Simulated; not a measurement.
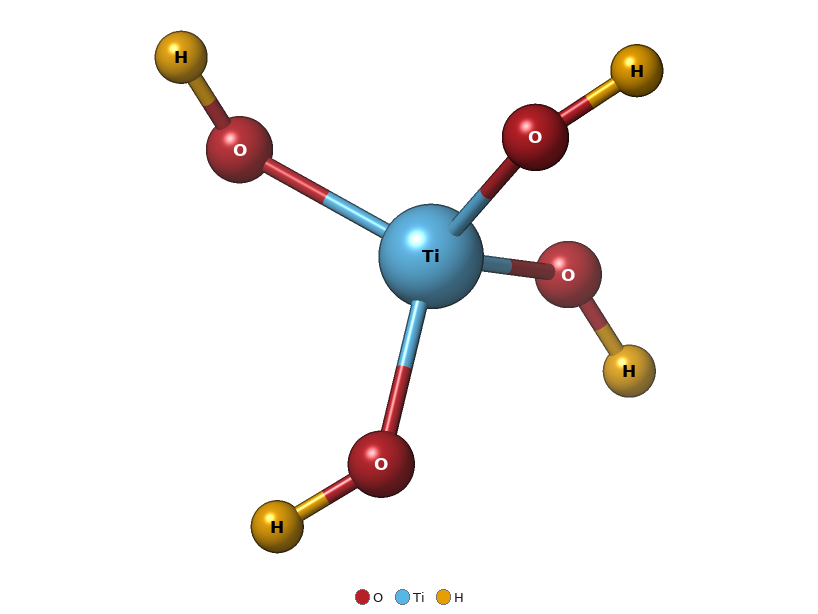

The picture shows the input geometry.

The calculation was set up as follows.

```yaml
crystal:
  periodic: [false, false, false]
  atoms:
    - {symbol: O, position_ang: [-0.105913, 1.281958, -1.256616]}
    - {symbol: Ti, position_ang: [0.009770, -0.005117, -0.001978]}
    - {symbol: O, position_ang: [1.655288, -0.733347, -0.079642]}
    - {symbol: O, position_ang: [-1.236863, -1.269943, -0.302221]}
    - {symbol: O, position_ang: [-0.273273, 0.700863, 1.630682]}
    - {symbol: H, position_ang: [-0.795464, 1.443245, -1.901695]}
    - {symbol: H, position_ang: [2.271812, -0.921403, 0.628990]}
    - {symbol: H, position_ang: [-1.131400, -2.162330, -0.634095]}
    - {symbol: H, position_ang: [-0.305358, 1.619776, 1.899375]}
basis:
  gaussian: {orbitals: "6-31G*"}
hamiltonian: {xc: {name: revPBE}, dispersion: d3bjatm}
md: {timestep: 1 fs, n_steps: 30, ensemble: nve, temperature: 300, initial_velocities: maxwell_boltzmann, seed: 638}
```

It was started with:

```sh
dft run in.yaml --threads 4 --pin off --events-out ev --progress --plain --max-ram 10444MiB
```

What the program printed (its end):

```
mean field -31366.85350185 eV, -1152.7106049759 hartree, gradient 1.2e-5 eV, S^2 0.000000; 1 other end points of the search recorded, 0 dependent functions left out
the calculation of the forces begins
reference -31366.85360850 eV, -1152.7106088953 hartree; 29, 29 occupied and 75, 75 virtual orbitals, 1134 factors
md step    30: t =    30.00 fs  T =   112.1 K  F+E_penalty+E_count = -31367.22506832 eV  E_kin = 0.101396 eV  conserved = -31367.12367221 eV  (32 SCF iters, 3 dispersion substeps)
Total energy: -31367.22517497 eV, -1152.7242637113 hartree
Atom 0 at    -0.084873     1.257018    -1.432788 Å, force    -0.627200    -0.470959     1.160248 eV/Å
Atom 1 at     0.035443     0.030352     0.024457 Å, force    -1.047030     1.026699    -0.956033 eV/Å
Atom 2 at     1.642742    -0.762359    -0.139171 Å, force     0.987131    -0.586320     1.649321 eV/Å
Atom 3 at    -1.232112    -1.265057    -0.247849 Å, force     0.341568    -0.061908    -0.253658 eV/Å
Atom 4 at    -0.344877     0.628543     1.719018 Å, force     0.198653     1.530690     0.007958 eV/Å
Atom 5 at    -1.019516     1.541619    -1.626103 Å, force     0.674727    -0.252453     0.048597 eV/Å
Atom 6 at     2.012219    -1.022806     0.773195 Å, force    -0.346046     0.305072    -1.424321 eV/Å
Atom 7 at    -0.852880    -1.909515    -0.889780 Å, force    -0.259976    -0.038636     0.109864 eV/Å
Atom 8 at    -0.393091     1.612301     1.955930 Å, force     0.078174    -1.452184    -0.341975 eV/Å
Dipole moment:     0.004542     0.141151     0.199335 e Å
```

The calculation finished and met its thresholds.

The calculation behind this (9 atoms in its input) took 37 s on 4 threads of Arm Neoverse V2. The host was shared, so the time is rough. The program was a development build.
